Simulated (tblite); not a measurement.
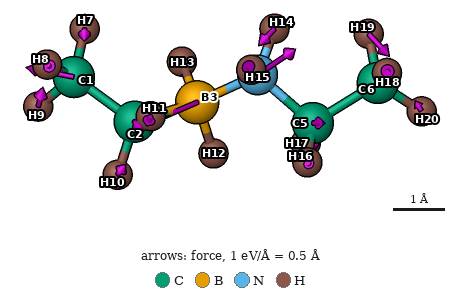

Starting geometry of C₄H₁₄BN with the computed forces as purple arrows. The picture is a ball-and-stick view, seen face on.

Computed with GFN2-xTB geometry optimisation, gas phase (tblite 0.8.0). 

Question: Is this structure relaxed? If not, where do the atoms go?

Answer: It isn't relaxed: the largest force vector, on the B atom, is 3.11 eV/Å. The final displacements have little in common with the starting forces (cosine between the two patterns 0.14). The atom that moves furthest after the best rigid fit is an H atom (2.38 Å). Largest moves by element: H 2.38 Å, C 1.11 Å, N 0.86 Å, B 0.77 Å. Among the contacts that change: B–N 1.497 → 1.649 Å, B–C 1.591 → 1.628 Å, C–C 1.496 → 1.531 Å, C–H 1.126 → 1.095 Å. Among the angles between lasting bonds that change: B–N–H 114.9° → 105.1°, B–N–C 107.4° → 116.2°, C–B–N 114.4° → 107.8°. Among other motions, groups turn about B–C by about 60°, B–N by about 50°, C–C by about 45°. The energy falls by 113.0 kJ/mol in 221 geometry steps. Cost: 2.3 s on 1 thread of Arm Neoverse N1 (shared host).
